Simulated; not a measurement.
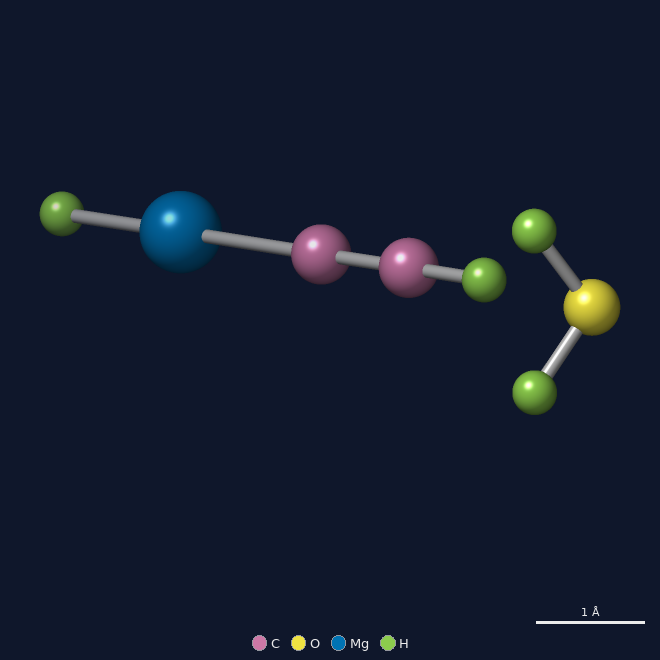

Ball-and-stick drawing of a structure.

Computed geometry: PBE-D4/def2-SVP optimisation. No frequency run is at hand to confirm it as a minimum.

Identify the structure.

It has 8 atoms: 2 carbon, 4 hydrogen, 1 magnesium and 1 oxygen (C₂H₄MgO). Judged by distances it falls into 2 fragments: C2H2Mg, H2O. Coordination: 2 C linear; 1 O bent; 1 Mg linear.

A run of the calculation behind this (8 atoms in its input) took 94 s on 2 threads of AMD EPYC 7571. The host was shared, so the time is rough. The program was a development build.
